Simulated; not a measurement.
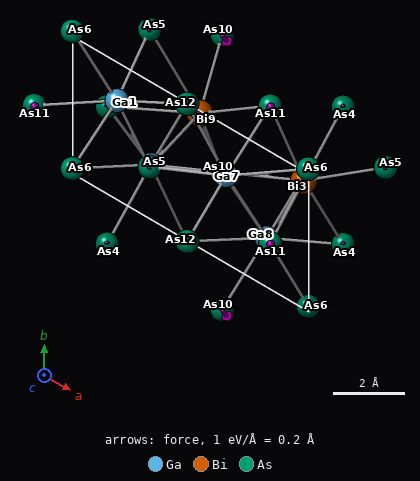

Starting geometry of solid Ga₂BiAs₃ (built on the Sn2GeTe3-164 type type) with the computed forces as purple arrows. Style: ball-and-stick. Shown: the cell of the calculation, along the c axis.

Case: shaken.

All numbers below come from DFT, PBEsol, plane waves, PAW. Settings: plane-wave cutoff 420 eV; k-point mesh 6 × 6 × 2; occupations fermi dirac; smearing width 0.05 eV; no spin polarisation; cell and atoms relaxed; force threshold 0.01 eV/Å; at most 120 steps.

Question: What follows when this structure is relaxed?

Answer: It isn't relaxed: the largest force vector, on a Bi atom, is 3.62 eV/Å. The final displacements follow the starting forces only in part (cosine between the two patterns 0.79). The energy falls by 116 meV per atom in 9 accepted moves (11 points after the start). The largest force component goes from 3 to 0.004 eV/Å. Pressure: 4.53 GPa at the start and 0.00 GPa at the end. The line search rejected the trial step at point 7 of the run, counted from 0. At 1 point the geometry stayed and the basis and grid were re-selected for the new cell (energy shift of less than 0.05 meV per atom at most each time). A Bi atom moves most relative to the cell: 0.44 Å along [−3 2 1]. Largest moves by element: Bi 0.44 Å, Ga 0.32 Å, As 0.21 Å. The drawn cell changes as follows: a 7.803 → 7.820 Å (+0.2 %), b 3.923 → 3.901 Å (−0.6 %), c 9.428 → 9.527 Å (+1.0 %), α 90.2° → 90.0°, β 89.9° → 90.6°, γ 120.3° → 119.9°; the volume changes by +1.1 %. Among the contacts that change: As–Bi 2.451 → 2.945 Å, As–Bi 3.391 → 2.947 Å, As–Bi 2.696 → 2.947 Å, As–Ga 2.420 → 2.662 Å. Bond angles that change, for instance: As–Bi–As 158.0° → 179.9°, Ga–As–Bi 79.2° → 91.7°, As–Bi–As 108.0° → 95.6°. The space group (tolerance 0.01 Å) goes from P1 (No. 1) to P2/c (No. 13). The run took 47 s on 1 × NVIDIA H100 80GB HBM3 with 2 threads of AMD EPYC 7R13 Processor (Zen 3), with other jobs on the host, peak memory 1.4 GiB.
